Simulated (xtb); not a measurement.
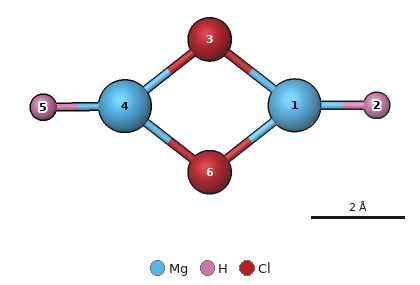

Figure 1. The structure (ball-and-stick view, seen on its broad side; atoms are numbered from 1 in the order of the input). Sticks mark near contacts. Bond lengths as drawn: Cl–Mg 2.34 Å and H–Mg 1.78 Å.

Run report: Mg2H2Cl2, frequency calculation

System: Mg2H2Cl2, multiplicity 3.
Method: GFN2-xTB, GBSA solvent ch2cl2 (xtb 6.7.1).

The geometry was optimised with GFN2-xTB/GBSA(ch2cl2).

The input (struc.tmol)
```
$coord
     -0.008636048390      3.489265905554     -0.067538811694  mg
      0.006708527742      6.860820770805     -0.008465973038  h
     -2.729142469185     -0.000359047964     -0.084943189302  cl
     -0.012509986945     -3.490985556327     -0.049491927204  mg
      0.008617151128     -6.858855455635      0.042840091245  h
      2.713797893053     -0.002910178232     -0.085113264653  cl
$end
```

Run as:
```bash
xtb struc.tmol --hess -u 2 --gfn 2 --cma --wbo --gbsa ch2cl2 > struc.out
```

The program's output
```
* xtb version 6.7.1
   ID    Z sym.   atoms
    1   12 mg     1, 4
    2    1 h      2, 5
    3   17 cl     3, 6

           -------------------------------------------------
          |                Calculation Setup                |
           -------------------------------------------------

          program call               : xtb struc.tmol --hess -u 2 --gfn 2 --cma --wbo --gbsa ch2cl2
          coordinate file            : struc.tmol
          omp threads                :                     1

molecular fragmentation (1/2 indicates fragments):
111112
# atoms in fragment 1/2:     5     1
 fragment masses (1/2) :       86.08       35.45
CMA distance (Bohr)    :   3.844
constraining FC (au)   :  0.0500

           -------------------------------------------------
          |                 G F N 2 - x T B                 |
           -------------------------------------------------

      * Hamiltonian:
        H0-scaling (s, p, d)           1.850000    2.230000    2.230000
        zeta-weighting                 0.500000
      * Dispersion:
        s8                             2.700000
        a1                             0.520000
        a2                             5.000000
        s9                             5.000000
      * Repulsion:
        kExp                           1.500000    1.000000
        rExp                           1.000000
      * Coulomb:
        alpha                          2.000000
        third order                    shell-resolved
        anisotropic                    true
        a3                             3.000000
        a5                             4.000000
        cn-shift                       1.200000
        cn-exp                         4.000000
        max-rad                        5.000000

      * Solvation model:               GBSA
        Solvent                        ch2cl2
        Parameter file                 internal GFN2-xTB/GBSA
        Dielectric constant                8.9300E+00
        Reference state                gsolv [1 M gas/solution]
        Free energy shift                  4.4408E-03 Eh       2.7867E+00 kcal/mol
        Temperature                        2.9815E+02 K
        Density                            1.3300E+00 kg/L
        Solvent mass                       8.4930E+01 g/mol
        Interaction kernel             Still
        Born radius scaling (c1)           1.4917E+00
        Born radii integrator          GBOBC
        Born offset                        0.0000E+00 a0       0.0000E+00 AA
        H-bond correction              false
        Ion screening                  false
        Surface tension                    1.0000E-05 Eh       1.5569E+01 dyn/cm
        Grid points                               230 per atom

          ...................................................
          :                      SETUP                      :
          :.................................................:
          :  # basis functions                  42          :
          :  # atomic orbitals                  38          :
          :  # shells                           14          :
          :  # electrons                        20          :
          :  max. iterations                   250          :
          :  Hamiltonian                  GFN2-xTB          :
          :  restarted?                      false          :
          :  GBSA solvation                   true          :
          :  PC potential                    false          :
          :  electronic temp.          300.0000000     K    :
          :  accuracy                    1.0000000          :
          :  -> integral cutoff          0.2500000E+02      :
          :  -> integral neglect         0.1000000E-07      :
          :  -> SCF convergence          0.1000000E-05 Eh   :
          :  -> wf. convergence          0.1000000E-03 e    :
          :  Broyden damping             0.4000000          :
          :  net charge                          0          :
          :  unpaired electrons                  2          :
          ...................................................

 iter      E             dE          RMSdq      gap      omega  full diag
   1    -11.0779036 -0.110779E+02  0.236E+01    1.10       0.0  T
   2    -11.2072847 -0.129381E+00  0.448E+00    1.09       1.0  T
   3    -11.2283633 -0.210786E-01  0.455E+00    1.23       1.0  T
   4    -11.2523241 -0.239608E-01  0.910E+00    1.19       1.0  T
   5    -11.2486735  0.365056E-02  0.120E+01    1.19       1.0  T
   6    -11.2108564  0.378171E-01  0.478E+00    1.36       1.0  T
   7    -11.2354859 -0.246295E-01  0.695E+00    1.24       1.0  T
   8    -11.2437892 -0.830329E-02  0.636E+00    1.22       1.0  T
   9    -11.2549847 -0.111955E-01  0.162E+00    1.20       1.0  T
  10    -11.2564648 -0.148011E-02  0.112E+00    1.21       1.0  T
  11    -11.2541810  0.228386E-02  0.298E+00    1.21       1.0  T
  12    -11.2561061 -0.192508E-02  0.164E+00    1.21       1.0  T
  13    -11.2562556 -0.149504E-03  0.135E+00    1.21       1.0  T
  14    -11.2566993 -0.443737E-03  0.666E-01    1.21       1.0  T
  15    -11.2568116 -0.112278E-03  0.317E-01    1.21       1.0  T
  16    -11.2568358 -0.242647E-04  0.227E-02    1.21       1.8  T
  17    -11.2568340  0.187913E-05  0.655E-02    1.21       1.0  T
  18    -11.2568355 -0.149933E-05  0.385E-02    1.21       1.1  T
  19    -11.2568360 -0.542824E-06  0.583E-03    1.21       7.0  T
  20    -11.2568360 -0.486957E-08  0.388E-03    1.21      10.5  T
  21    -11.2568360 -0.334344E-08  0.977E-04    1.21      41.8  T
  22    -11.2568360 -0.144158E-09  0.565E-04    1.21      72.2  T

   *** convergence criteria satisfied after 22 iterations ***

         #    Occupation            Energy/Eh            Energy/eV
      -------------------------------------------------------------
         1        2.0000           -1.0723141             -29.1792
       ...           ...                  ...                  ...
         5        2.0000           -0.4548215             -12.3763
         6        2.0000           -0.4531121             -12.3298
         7        2.0000           -0.4377086             -11.9107
         8        1.9996           -0.4273965             -11.6301
         9        1.6568           -0.4206236             -11.4458
        10        1.3436           -0.4193919             -11.4122
        11        1.0000           -0.2633758              -7.1668 (HOMO)
        12                         -0.2189084              -5.9568 (LUMO)
        13                         -0.0515774              -1.4035
        14                         -0.0285733              -0.7775
        15                         -0.0266639              -0.7256
        16                         -0.0185033              -0.5035
       ...                                ...                  ...
        38                          0.9836283              26.7659
      -------------------------------------------------------------
                  HL-Gap            0.0444674 Eh            1.2100 eV
             Fermi-level           -0.3305745 Eh           -8.9954 eV

 transition dipole moment (au) for excitation:          10          11
     X       Y       Z
   2.1303   0.0042  -0.0033  total (au/Debye):    2.130   5.415
 dE (eV)             :    4.245
 oscillator strength :  0.66755E+00

 SCC (total)                   0 d,  0 h,  0 min,  0.011 sec
 SCC setup                      ...        0 min,  0.000 sec (  1.259%)
 Dispersion                     ...        0 min,  0.000 sec (  0.210%)
 classical contributions        ...        0 min,  0.000 sec (  0.086%)
 integral evaluation            ...        0 min,  0.001 sec ( 11.354%)
 iterations                     ...        0 min,  0.006 sec ( 51.383%)
 molecular gradient             ...        0 min,  0.002 sec ( 17.656%)
 printout                       ...        0 min,  0.002 sec ( 17.961%)

         :::::::::::::::::::::::::::::::::::::::::::::::::::::
         ::                     SUMMARY                     ::
         :::::::::::::::::::::::::::::::::::::::::::::::::::::
         :: total energy             -11.251219770609 Eh    ::
         :: total w/o Gsasa/hb       -11.245417311857 Eh    ::
         :: gradient norm              0.000109171859 Eh/a0 ::
         :: HOMO-LUMO gap              1.210019675467 eV    ::
         ::.................................................::
         :: SCC energy               -11.256836911531 Eh    ::
         :: -> isotropic ES            0.090618325384 Eh    ::
         :: -> anisotropic ES          0.002481999999 Eh    ::
         :: -> anisotropic XC         -0.000246714056 Eh    ::
         :: -> dispersion             -0.004436115744 Eh    ::
         :: -> Gsolv                  -0.007294184566 Eh    ::
         ::    -> Gelec               -0.001491725813 Eh    ::
         ::    -> Gsasa               -0.010243287926 Eh    ::
         ::    -> Ghb                  0.000000000000 Eh    ::
         ::    -> Gshift               0.004440829173 Eh    ::
         :: repulsion energy           0.005617140921 Eh    ::
         :: add. restraining           0.000000000000 Eh    ::
         :: total charge               0.000000000202 e     ::
         :::::::::::::::::::::::::::::::::::::::::::::::::::::

           -------------------------------------------------
          |                Numerical Hessian                |
           -------------------------------------------------
step length          :   0.00500
SCC accuracy         :   0.30000
Hessian scale factor :   1.00000
frozen atoms in %    :   0.00000    0
RMS gradient         :   0.00011
estimated CPU  time      0.00 min

writing file <hessian>.

 projected vibrational frequencies (cm⁻¹)
eigval :       -0.00    -0.00     0.00     0.00     0.00     0.00
eigval :     -523.37  -170.81   -77.39    55.46    88.80   118.06
eigval :      150.52   167.11   194.26   250.55   360.37   819.05
           -------------------------------------------------
          |                Property Printout                |
           -------------------------------------------------

    * Orbital Energies and Occupations

         #    Occupation            Energy/Eh            Energy/eV
      -------------------------------------------------------------
         1        2.0000           -1.0723143             -29.1792
         2        2.0000           -1.0586798             -28.8081
         3        2.0000           -0.4896069             -13.3229
         4        2.0000           -0.4748845             -12.9223
         5        2.0000           -0.4548217             -12.3763
         6        2.0000           -0.4531123             -12.3298
         7        2.0000           -0.4377088             -11.9107
         8        1.9996           -0.4273964             -11.6300
         9        1.6569           -0.4206238             -11.4458
        10        1.3436           -0.4193918             -11.4122
        11        1.0000           -0.2633757              -7.1668 (HOMO)
        12                         -0.2189084              -5.9568 (LUMO)
        13                         -0.0515774              -1.4035
        14                         -0.0285733              -0.7775
        15                         -0.0266639              -0.7256
        16                         -0.0185033              -0.5035
        17                         -0.0182726              -0.4972
        18                         -0.0145031              -0.3946
        19                         -0.0059320              -0.1614
        20                          0.0010570               0.0288
        21                          0.0037293               0.1015
        22                          0.0055881               0.1521
       ...                                ...                  ...
        38                          0.9836283              26.7659
      -------------------------------------------------------------
                  HL-Gap            0.0444674 Eh            1.2100 eV
Molecule has the following symmetry elements: (C2) 2*(sigma)
It seems to be the C2v point group
             Fermi-level           -0.3305745 Eh           -8.9954 eV

     #   Z          covCN         q      C6AA      α(0)
     1  12 mg       2.379     0.346   108.108    24.242
     2   1 h        0.805    -0.138     7.246     4.228
     3  17 cl       1.615    -0.207   105.719    15.731
     4  12 mg       2.380     0.346   108.097    24.240
     5   1 h        0.806    -0.138     7.237     4.225
     6  17 cl       1.614    -0.208   105.751    15.733

 Mol. C6AA /au·bohr⁶  :       2077.799696
 Mol. C8AA /au·bohr⁸  :     115349.200856
 Mol. α(0) /au        :         88.398580

Wiberg/Mayer (AO) data.
largest (>0.10) Wiberg bond orders for each atom

 ---------------------------------------------------------------------------
     #   Z sym  total        # sym  WBO       # sym  WBO       # sym  WBO
 ---------------------------------------------------------------------------
     1  12 mg   1.781 --     2 h    0.566     3 cl   0.475     6 cl   0.474
                             4 mg   0.265
     2   1 h    0.605 --     1 mg   0.566
     3  17 cl   1.072 --     4 mg   0.476     1 mg   0.475
     4  12 mg   1.783 --     5 h    0.568     3 cl   0.476     6 cl   0.475
                             1 mg   0.265
     5   1 h    0.607 --     4 mg   0.568
     6  17 cl   1.070 --     4 mg   0.475     1 mg   0.474
 ---------------------------------------------------------------------------

Topologies differ in total number of bonds
Writing topology from bond orders to xtbtopo.mol

molecular dipole:
                 x           y           z       tot (Debye)
 q only:       -0.003       0.009      -0.010
   full:       -0.002       0.011      -0.016       0.049
molecular quadrupole (traceless):
                xx          xy          yy          xz          yz          zz
 q only:       -3.050      -0.013      -0.782       0.022      -0.002       3.832
  q+dip:      -10.417      -0.014       3.373       0.020      -0.002       7.044
   full:      -10.558      -0.021       2.325       0.036      -0.002       8.233

           -------------------------------------------------
          |               Frequency Printout                |
           -------------------------------------------------
 projected vibrational frequencies (cm⁻¹)
eigval :       -0.00    -0.00     0.00     0.00     0.00     0.00
eigval :     -523.37  -170.81   -77.39    55.46    88.80   118.06
eigval :      150.52   167.11   194.26   250.55   360.37   819.05
 reduced masses (amu)
   1: 23.78   2: 31.98   3: 28.85   4: 28.37   5: 28.54   6: 33.60   7:  4.02   8:  5.12
   9:  8.58  10: 26.22  11: 29.30  12:  4.23  13:  4.12  14: 21.77  15: 28.33  16: 29.53
  17: 26.32  18:  1.93
 IR intensities (km·mol⁻¹)
   1:  0.15   2:  0.01   3:  0.05   4:  0.18   5:  0.06   6:  0.00   7: 43.91   8:  1.75
   9:158.24  10:  0.30  11:  0.07  12:  0.53  13: 63.40  14:  3.25  15:  0.29  16:  0.04
  17: 22.36  18:  0.05
 Raman intensities (Ä⁴*amu⁻¹)
   1:  0.00   2:  0.00   3:  0.00   4:  0.00   5:  0.00   6:  0.00   7:  0.00   8:  0.00
   9:  0.00  10:  0.00  11:  0.00  12:  0.00  13:  0.00  14:  0.00  15:  0.00  16:  0.00
  17:  0.00  18:  0.00
 output can be read by thermo (or use thermo option).
 writing <g98.out> molden fake output.
 recommended (thermochemical) frequency scaling factor: 1.0
           -------------------------------------------------
          |             Thermodynamic Functions             |
           -------------------------------------------------

c2v symmetry found (for desy threshold:  0.10E+00) used in thermo

          ...................................................
          :                      SETUP                      :
          :.................................................:
          :  # frequencies                           9      :
          :  # imaginary freq.                       3      :
          :  linear?                             false      :
          :  only rotor calc.                    false      :
          :  symmetry                              c2v      :
          :  rotational number                       2      :
          :  scaling factor                  1.0000000      :
          :  rotor cutoff                   50.0000000 cm⁻¹ :
          :  imag. cutoff                  -20.0000000 cm⁻¹ :
          :.................................................:

    mode    ω/cm⁻¹     T·S(HO)/kcal·mol⁻¹    T·S(FR)/kcal·mol⁻¹   T·S(vib)
   ------------------------------------------------------------------------
       1     55.46    -1.37521 ( 60.22%)    -1.02544 ( 39.78%)    -1.23608
       2     88.80    -1.09909 ( 90.87%)    -0.88616 (  9.13%)    -1.07964
       3    118.06    -0.93378 ( 96.88%)    -0.80184 (  3.12%)    -0.92966
       4    150.52    -0.79477 ( 98.80%)    -0.72993 (  1.20%)    -0.79399
       5    167.11    -0.73574 ( 99.21%)    -0.69896 (  0.79%)    -0.73545
       6    194.26    -0.65199 ( 99.56%)    -0.65438 (  0.44%)    -0.65200
       7    250.55    -0.51483 ( 99.84%)    -0.57903 (  0.16%)    -0.51493
   ------------------------------------------------------------------------

   temp. (K)  partition function   enthalpy   heat capacity  entropy
                                   cal/mol     cal/K/mol   cal/K/mol   J/K/mol
 298.15  VIB   285.                 3147.330     14.905     21.242
         ROT  0.118E+06              888.752      2.981     26.195
         INT  0.338E+08             4036.082     17.886     47.438
         TR   0.130E+28             1481.254      4.968     40.281
         TOT                        5517.3362    22.8537    87.7186   367.0145

       T/K    H(0)-H(T)+PV         H(T)/Eh          T*S/Eh         G(T)/Eh
   ------------------------------------------------------------------------
    298.15    0.879243E-02    0.138139E-01    0.416779E-01   -0.278640E-01
   ------------------------------------------------------------------------

         :::::::::::::::::::::::::::::::::::::::::::::::::::::
         ::                  THERMODYNAMIC                  ::
         :::::::::::::::::::::::::::::::::::::::::::::::::::::
         :: total free energy         -11.279083783756 Eh   ::
         ::.................................................::
         :: total energy              -11.251219770743 Eh   ::
         :: zero point energy           0.005021474688 Eh   ::
         :: G(RRHO) w/o ZPVE           -0.032885487701 Eh   ::
         :: G(RRHO) contrib.           -0.027864013013 Eh   ::
         :::::::::::::::::::::::::::::::::::::::::::::::::::::
imag cut-off (cm-1) :    5.00
 found            3  significant imaginary frequencies
 writing imag mode distorted coords to xtbhess.coord
 for further optimization.

           -------------------------------------------------
          | TOTAL ENERGY              -11.251219770743 Eh   |
          | TOTAL ENTHALPY            -11.237405861197 Eh   |
          | TOTAL FREE ENERGY         -11.279083783756 Eh   |
          | GRADIENT NORM               0.000109373193 Eh/α |
          | HOMO-LUMO GAP               1.210018827602 eV   |
           -------------------------------------------------

------------------------------------------------------------------------
------------------------------------------------------------------------
 total:
 *  cpu-time:     0 d,  0 h,  0 min,  0.218 sec
 * ratio c/w:     1.000 speedup
 SCF:
 *  cpu-time:     0 d,  0 h,  0 min,  0.011 sec
 * ratio c/w:     1.000 speedup
 analytical hessian:
 *  cpu-time:     0 d,  0 h,  0 min,  0.197 sec
 * ratio c/w:     1.000 speedup
```

Standard error
```
normal termination of xtb
```

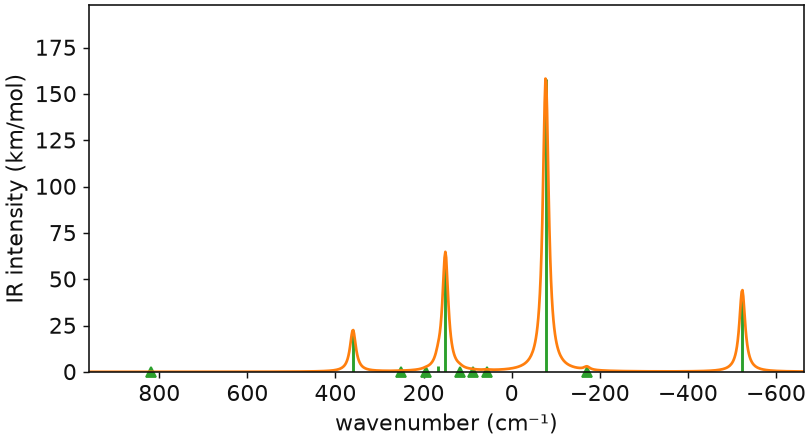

Figure 2. Harmonic infrared spectrum, unscaled: sticks (degenerate modes added up, dark ones marked on the axis) with a Lorentzian envelope of 16 cm⁻¹ full width, scaled to the tallest stick; imaginary modes are drawn at negative wavenumbers. 12 modes from 523i to 819 cm⁻¹, 3 imaginary beyond 8i (523i, 171i, 77i cm⁻¹): not a minimum. The strongest line is at 77i cm⁻¹ (158 km/mol). All modes, in cm⁻¹ (km/mol): 523i (44), 171i (1.8), 77i (158), 55 (0.3), 89 (0.1), 118 (0.5), 151 (63), 167 (3.2), 194 (0.3), 251 (0.0), 360 (22), 819 (0.1).

Results in brief

| quantity | value |
| --- | --- |
| outcome | converged |
| electrons treated | 20 |
| total energy | −11.251220 hartree |
| dispersion energy | −0.004436 hartree |
| solvation energy | −0.007294 hartree |
| basis functions | 42 |
| zero-point energy | 0.005021 hartree |
| dipole moment | 0.05 D |
| wavenumbers, lowest and highest | 523i and 819 cm⁻¹ |
| hardware | 1 thread of Intel Xeon (Sapphire Rapids), 16 GiB of memory available, shared host |
| peak memory | 0.068 GiB |
